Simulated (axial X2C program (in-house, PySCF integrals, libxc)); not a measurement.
# RaSe: relativistic diatomic calculation

- system: RaSe, single determinant with Ω = 0.
- method: PBE0, two-component X2C with atomic mean-field Coulomb and Gaunt terms, Ra dyall-cv3z, Se dyall-cv3z (cores contracted) (axial X2C program (in-house, PySCF integrals, libxc))

**The program's output**
```
two-component X2C + atomic mean field  PBE0
basis functions 281  fitting functions 1527  grid points 5805
iter        total energy     max residual
   1     -27427.394723629     3.43e+00
   2     -27428.246599139     8.63e-03
   3     -27428.232824789     1.81e-02
   4     -27428.250177182     3.59e-03
   5     -27428.250884123     9.23e-04
   6     -27428.250916554     1.56e-04
   7     -27428.250917848     5.98e-05
   8     -27428.250917935     6.01e-06
   9     -27428.250917940     4.14e-06
  10     -27428.250917941     1.10e-06
converged
one-electron -38519.94033136  Coulomb 11078.18097333  exact exchange -132.00217566  xc functional -404.36663249  nuclear repulsion 576.79352097  atomic mean-field constant -26.91627274
```

**The points of the curve**

```
R (Å)    E (hartree)  dipole (D; origin at the first atom, positive when the second is positive)  highest filled (eV)  lowest empty (eV)
2.388  −27428.211816                                                                       −8.13                −4.50              −1.71
2.498  −27428.234838                                                                       −9.09                −4.61              −1.81
2.580  −27428.244634                                                                       −9.74                −4.66              −1.89
2.663  −27428.249623                                                                      −10.34                −4.59              −1.97
2.745  −27428.250918                                                                      −10.87                −4.45              −2.06
2.841  −27428.248927                                                                      −11.43                −4.32              −2.16
2.937  −27428.244227                                                                      −11.91                −4.22              −2.26
3.061  −27428.235553                                                                      −12.42                −4.11              −2.39
3.212  −27428.222724                                                                      −12.86                −4.03              −2.53
3.431  −27428.202973                                                                      −13.01                −4.04              −2.73
3.733  −27428.179128                                                                      −12.21                −4.26              −2.95
4.117  −27428.157134                                                                      −11.17                −4.37              −3.13
```

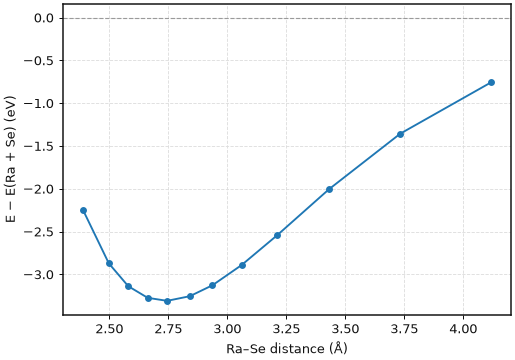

Fig. 1: Energy at 12 bond lengths, for one set of occupations held fixed; the line joins the points. A polynomial of degree 6 through 9 points gives rₑ = 2.738 Å, ωₑ = 229.9 cm⁻¹, ωₑxₑ = 0.36 cm⁻¹ and Bₑ = 0.03809 cm⁻¹. The minimum lies 3.31 eV below Ra + Se, each computed as one determinant at the same level.

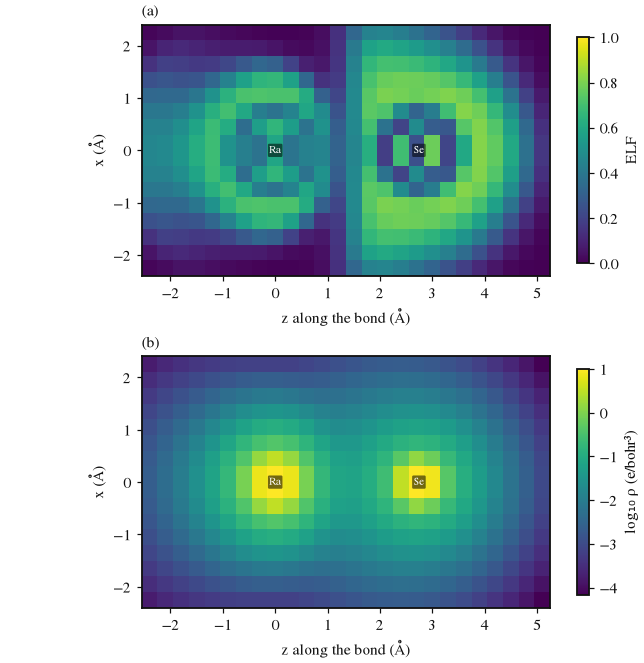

Fig. 2: (a) electron localisation function; (b) electron density on a logarithmic scale, in a plane that holds the axis, at 2.75 Å, on points 0.3 Å apart (one half computed, the other mirrored); the structure near the nuclei is finer than these points.

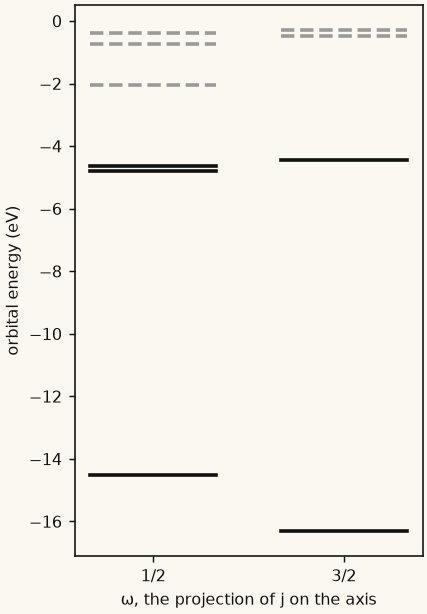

Fig. 3: Orbital energies near the frontier at 2.75 Å, filled (solid) and empty (dashed); the Kramers partners at −ω are degenerate and not drawn. The highest filled spinor (3/2; 76 % Se p, 17 % Ra d) lies at −4.45 eV, the lowest empty one (1/2; 69 % Ra s, 13 % Ra p) at −2.06 eV.

**Input file**
```
{"zs": [88, 34], "q": 0, "bas": ["dyall-cv3z", "dyall-cv3z"], "levels": ["PBE0", "HF", "PBE50", "M06", "TPSSh"], "cc": true, "r0": 2.8, "thr": -2.0, "nmax": 140}
```

The line is the task of a batch: nuclear charges, charge, bases, the levels to run, a first guess of the distance and further settings. This report covers PBE0 with spin-orbit coupling. The log is that of the reference distance 2.745 Å.

Launched within a batch (the task file carries these settings):
```bash
python <driver script> task.json out
```

**Key numbers**

| quantity | value |
| --- | --- |
| outcome | converged |
| bond length rₑ | 2.738 Å |
| ωₑ | 229.9 cm⁻¹ |
| energy at the minimum | −27428.25093 hartree |
| depth below the fragments | 3.31 eV |
| hardware | 2 threads of Arm Neoverse V1, 24 GiB of memory available, shared host |
| wall time | 12 s (CPU time 23 s) |
